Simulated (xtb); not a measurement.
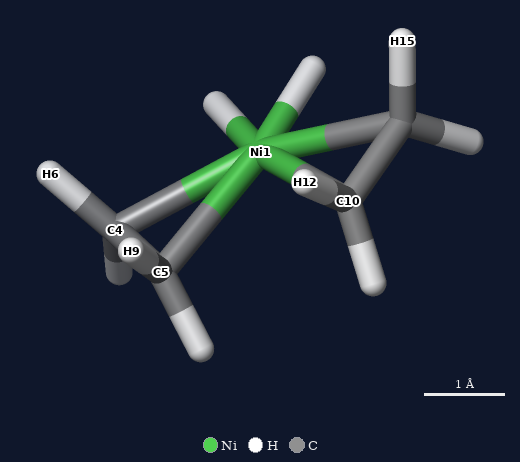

The starting structure (stick view, seen at a tilt; atoms are numbered from 1 in the order of the input). Sticks mark near contacts. Bond lengths as drawn: C–C 1.37 Å, C–H 1.09 Å, C–Ni 2.10 to 2.11 Å and H–Ni 1.42 Å.

# Run report: C4H10Ni, geometry relaxation (part 1 of 5)

The run: geometry relaxation of C4H10Ni (cis-NiH2(C2H4)2). Method and program: GFN1-xTB (xtb 6.7.1).

The geometry comes from this level: GFN2-xTB.

### Input (start.xyz)
```
15
C4H10Ni
Ni     0.38463000     0.38765000     0.46697000
H      1.55751000     0.59530000     1.24194000
H      0.54922000     1.51899000     1.31054000
C     -1.36604000     1.53824000     0.26672000
C     -1.46761000     0.42345000    -0.52877000
H     -1.89248000     1.57930000     1.21654000
H     -1.12324000     2.50202000    -0.17280000
H     -1.31853000     0.51338000    -1.60056000
H     -2.08865000    -0.40797000    -0.20919000
C      0.49502000    -1.40127000    -0.63715000
C      1.65968000    -1.24475000     0.07381000
H     -0.25625000    -2.10349000    -0.28689000
H      0.48390000    -1.19421000    -1.70327000
H      2.56030000    -0.89417000    -0.42417000
H      1.82253000    -1.81248000     0.98629000
```

Run on 1 thread of AMD EPYC (Zen 5), 450 GiB of memory available, shared host.

Command:
```bash
xtb start.xyz --gfn 1 --ohess vtight -P 1 > out.txt
```

### Output
```
* xtb version 6.7.1
   ID    Z sym.   atoms
    1   28 Ni     1
    2    1 H      2, 3, 6-9, 12-15
    3    6 C      4, 5, 10, 11

           -------------------------------------------------
          |                Calculation Setup                |
           -------------------------------------------------

          program call               : xtb start.xyz --gfn 1 --ohess vtight -P 1
          coordinate file            : start.xyz
          omp threads                :                     1

           -------------------------------------------------
          |                 G F N 1 - x T B                 |
           -------------------------------------------------

      * Hamiltonian:
        H0-scaling (s, p, d)           1.850000    2.250000    2.000000
        zeta-weighting                 0.000000
      * Dispersion:
        s8                             2.400000
        a1                             0.630000
        a2                             5.000000
        s9                             0.000000
      * Repulsion:
        kExp                           1.500000
        rExp                           1.000000
      * Coulomb:
        alpha                          2.000000
        third order                    atomic
        anisotropic                    false
      * Halogen bond correction:
        rad-scale                      1.300000
        damping                        0.440000

          ...................................................
          :                      SETUP                      :
          :.................................................:
          :  # basis functions                  46          :
          :  # atomic orbitals                  45          :
          :  # shells                           31          :
          :  # electrons                        36          :
          :  # halogen bonds                     0          :
          :  max. iterations                   250          :
          :  Hamiltonian                  GFN1-xTB          :
          :  restarted?                      false          :
          :  GBSA solvation                  false          :
          :  PC potential                    false          :
          :  electronic temp.          300.0000000     K    :
          :  accuracy                    1.0000000          :
          :  -> integral cutoff          0.2500000E+02      :
          :  -> integral neglect         0.1000000E-07      :
          :  -> SCF convergence          0.1000000E-05 Eh   :
          :  -> wf. convergence          0.2000000E-04 e    :
          :  Broyden damping             0.4000000          :
          :  net charge                          0          :
          :  unpaired electrons                  0          :
          ...................................................

 iter      E             dE          RMSdq      gap      omega  full diag
   1    -17.9310928 -0.179311E+02  0.907E+00    5.04       0.0  T
   2    -18.0155617 -0.844688E-01  0.529E+00    3.03       1.0  T
   3    -18.0159418 -0.380099E-03  0.136E+00    3.33       1.0  T
   4    -18.0169139 -0.972131E-03  0.135E-01    3.14       1.0  T
   5    -18.0170400 -0.126103E-03  0.274E-02    3.18       1.0  T
   6    -18.0170450 -0.499297E-05  0.405E-03    3.17       6.4  T
   7    -18.0170451 -0.815161E-07  0.866E-04    3.17      29.8  T
   8    -18.0170451  0.596575E-09  0.364E-04    3.17      71.0  T
   9    -18.0170451 -0.162687E-08  0.864E-05    3.17     299.0  T
  10    -18.0170451 -0.333635E-10  0.258E-05    3.17    1001.1  T

   *** convergence criteria satisfied after 10 iterations ***

         #    Occupation            Energy/Eh            Energy/eV
      -------------------------------------------------------------
         1        2.0000           -0.6545449             -17.8111
       ...           ...                  ...                  ...
        12        2.0000           -0.4465115             -12.1502
        13        2.0000           -0.4444437             -12.0939
        14        2.0000           -0.3780437             -10.2871
        15        2.0000           -0.3763887             -10.2421
        16        2.0000           -0.3640832              -9.9072
        17        2.0000           -0.3638444              -9.9007
        18        2.0000           -0.3628768              -9.8744 (HOMO)
        19                         -0.2463407              -6.7033 (LUMO)
        20                         -0.2391489              -6.5076
        21                         -0.1885204              -5.1299
        22                         -0.1211261              -3.2960
        23                         -0.1208567              -3.2887
       ...                                ...                  ...
        45                          1.7574699              47.8232
      -------------------------------------------------------------
                  HL-Gap            0.1165361 Eh            3.1711 eV
             Fermi-level           -0.3046088 Eh           -8.2888 eV

 SCC (total)                   0 d,  0 h,  0 min,  0.012 sec
 SCC setup                      ...        0 min,  0.000 sec (  1.014%)
 Dispersion                     ...        0 min,  0.000 sec (  0.469%)
 classical contributions        ...        0 min,  0.000 sec (  0.197%)
 integral evaluation            ...        0 min,  0.003 sec ( 22.622%)
 iterations                     ...        0 min,  0.003 sec ( 27.216%)
 molecular gradient             ...        0 min,  0.005 sec ( 47.089%)
 printout                       ...        0 min,  0.000 sec (  1.273%)

         :::::::::::::::::::::::::::::::::::::::::::::::::::::
         ::                     SUMMARY                     ::
         :::::::::::::::::::::::::::::::::::::::::::::::::::::
         :: total energy             -17.803840905769 Eh    ::
         :: gradient norm              0.035109738778 Eh/a0 ::
         :: HOMO-LUMO gap              3.171107482886 eV    ::
         ::.................................................::
         :: SCC energy               -18.017045084094 Eh    ::
         :: -> electrostatic           0.003844587584 Eh    ::
         :: repulsion energy           0.218401007904 Eh    ::
         :: dispersion energy         -0.005196829580 Eh    ::
         :: halogen bond corr.         0.000000000000 Eh    ::
         :: add. restraining           0.000000000000 Eh    ::
         :: total charge               0.000000000000 e     ::
         :::::::::::::::::::::::::::::::::::::::::::::::::::::

      -----------------------------------------------------------
     |                   =====================                   |
     |                        A N C O P T                        |
     |                   =====================                   |
     |               Approximate Normal Coordinate               |
     |                Rational Function Optimizer                |
      -----------------------------------------------------------
      -----------------------------------------------------------
     |                   =====================                   |
     |                        A N C O P T                        |
     |                   =====================                   |
     |               Approximate Normal Coordinate               |
     |                Rational Function Optimizer                |
      -----------------------------------------------------------

          ...................................................
          :                      SETUP                      :
          :.................................................:
          :   optimization level         verytight          :
          :   max. optcycles                   300          :
          :   ANC micro-cycles                  20          :
          :   degrees of freedom                39          :
          :.................................................:
          :   RF solver                   davidson          :
          :   write xtbopt.log                true          :
          :   linear?                        false          :
          :   energy convergence         0.1000000E-06 Eh   :
          :   grad. convergence          0.2000000E-03 Eh/α :
          :   maxmium RF displ.          1.0000000          :
          :   Hlow (freq-cutoff)         0.1000000E-01      :
          :   Hmax (freq-cutoff)         5.0000000          :
          :   S6 in model hess.         20.0000000          :
          ...................................................

generating ANC from exact Hessian ...
Using Lindh-Hessian (1995)
 Shifting diagonal of input Hessian by    8.8819455962540501E-003
 Lowest  eigenvalues of input Hessian
    0.000000    0.000000    0.000000    0.000000    0.000000    0.000000
    0.010000    0.010034    0.012971    0.013122    0.016839    0.024907
    0.026357    0.026802    0.028835    0.038436    0.038767    0.042905
 Highest eigenvalues
    1.087074    1.088372    1.373259    1.375040    1.741978    1.745700

........................................................................
.............................. CYCLE    1 ..............................
........................................................................

 iter      E             dE          RMSdq      gap      omega  full diag
   1    -18.0170451 -0.180170E+02  0.978E-07    3.17       0.0  T
   2    -18.0170451  0.497380E-13  0.265E-07    3.17   97494.3  T
   3    -18.0170451 -0.213163E-13  0.184E-07    3.17  100000.0  T
     SCC iter.                  ...        0 min,  0.001 sec
     gradient                   ...        0 min,  0.005 sec
 * total energy  :   -17.8038409 Eh     change       -0.4220624E-11 Eh
   gradient norm :     0.0351094 Eh/α   predicted     0.0000000E+00 (-100.00%)
   displ. norm   :     0.3156014 α      lambda       -0.8118067E-02
   maximum displ.:     0.2354432 α      in ANC's #14, #12, #20, ...

........................................................................
.............................. CYCLE    2 ..............................
........................................................................

 iter      E             dE          RMSdq      gap      omega  full diag
   1    -18.0264806 -0.180265E+02  0.260E-01    3.23       0.0  T
   2    -18.0270338 -0.553169E-03  0.138E-01    3.33       1.0  T
   3    -18.0270640 -0.302542E-04  0.412E-02    3.29       1.0  T
   4    -18.0270664 -0.235439E-05  0.183E-02    3.30       1.4  T
   5    -18.0270666 -0.169232E-06  0.291E-03    3.30       8.9  T
   6    -18.0270666 -0.422358E-07  0.745E-04    3.30      34.7  T
   7    -18.0270666 -0.246888E-08  0.868E-05    3.30     297.4  T
   8    -18.0270666 -0.197673E-10  0.134E-05    3.30    1930.6  T
     SCC iter.                  ...        0 min,  0.002 sec
     gradient                   ...        0 min,  0.005 sec
 * total energy  :   -17.8137802 Eh     change       -0.9939265E-02 Eh
   gradient norm :     0.0438750 Eh/α   predicted    -0.4463327E-02 ( -55.09%)
   displ. norm   :     0.4639035 α      lambda       -0.1727573E-01
   maximum displ.:     0.3538499 α      in ANC's #14, #12, #20, ...

........................................................................
.............................. CYCLE    3 ..............................
........................................................................

 iter      E             dE          RMSdq      gap      omega  full diag
   1    -18.0545955 -0.180546E+02  0.276E-01    3.27       0.0  T
   2    -18.0548620 -0.266423E-03  0.175E-01    3.34       1.0  T
   3    -18.0548783 -0.163289E-04  0.643E-02    3.32       1.0  T
   4    -18.0548795 -0.122474E-05  0.125E-02    3.33       2.1  T
   5    -18.0548800 -0.470308E-06  0.249E-03    3.33      10.4  T
   6    -18.0548800 -0.320942E-07  0.571E-04    3.33      45.2  T
   7    -18.0548800 -0.155370E-08  0.620E-05    3.33     416.5  T
   8    -18.0548800 -0.951417E-11  0.125E-05    3.33    2057.6  T
     SCC iter.                  ...        0 min,  0.002 sec
     gradient                   ...        0 min,  0.005 sec
 * total energy  :   -17.8335779 Eh     change       -0.1979777E-01 Eh
   gradient norm :     0.0444322 Eh/α   predicted    -0.1049681E-01 ( -46.98%)
   displ. norm   :     0.5896352 α      lambda       -0.1595665E-01
   maximum displ.:     0.4323931 α      in ANC's #14, #12, #4, ...

........................................................................
.............................. CYCLE    4 ..............................
........................................................................

 iter      E             dE          RMSdq      gap      omega  full diag
   1    -18.0961296 -0.180961E+02  0.258E-01    3.06       0.0  T
   2    -18.0965832 -0.453580E-03  0.119E-01    3.17       1.0  T
   3    -18.0966045 -0.212805E-04  0.643E-02    3.15       1.0  T
   4    -18.0966061 -0.165487E-05  0.102E-02    3.16       2.5  T
   5    -18.0966066 -0.493271E-06  0.379E-03    3.15       6.8  T
   6    -18.0966067 -0.966557E-07  0.563E-04    3.15      45.9  T
   7    -18.0966067 -0.134973E-08  0.913E-05    3.15     282.9  T
   8    -18.0966067 -0.685816E-10  0.291E-05    3.15     888.1  T
     SCC iter.                  ...        0 min,  0.002 sec
     gradient                   ...        0 min,  0.005 sec
 * total energy  :   -17.6008156 Eh     change        0.2327624E+00 Eh
   gradient norm :     1.6695632 Eh/α   predicted    -0.1075215E-01 (-104.62%)
   displ. norm   :     0.4213447 α      lambda       -0.6946341E+00
   maximum displ.:     0.3450677 α      in ANC's #14, #12, #18, ...

........................................................................
.............................. CYCLE    5 ..............................
........................................................................

 iter      E             dE          RMSdq      gap      omega  full diag
   1    -18.0637594 -0.180638E+02  0.157E-01    3.29       0.0  T
   2    -18.0638709 -0.111499E-03  0.806E-02    3.26       1.0  T
   3    -18.0638789 -0.795459E-05  0.361E-02    3.27       1.0  T
   4    -18.0638794 -0.491071E-06  0.664E-03    3.26       3.9  T
   5    -18.0638796 -0.190922E-06  0.945E-04    3.26      27.3  T
   6    -18.0638796 -0.432084E-08  0.276E-04    3.26      93.7  T
   7    -18.0638796 -0.279098E-09  0.416E-05    3.26     620.2  T
   8    -18.0638796 -0.499156E-11  0.143E-05    3.26    1806.4  T
     SCC iter.                  ...        0 min,  0.002 sec
     gradient                   ...        0 min,  0.005 sec
 * total energy  :   -17.8370513 Eh     change       -0.2362358E+00 Eh
   gradient norm :     0.0586599 Eh/α   predicted    -0.4089768E+00 (  73.12%)
   displ. norm   :     0.1446270 α      lambda       -0.1792558E-02
   maximum displ.:     0.1161215 α      in ANC's #4, #8, #3, ...

........................................................................
.............................. CYCLE    6 ..............................
........................................................................
```

The xtb run behind this (15 atoms in its input) needed 1.1 s on one thread of AMD EPYC 9R45 (Zen 5). The machine was shared, so the time is rough.
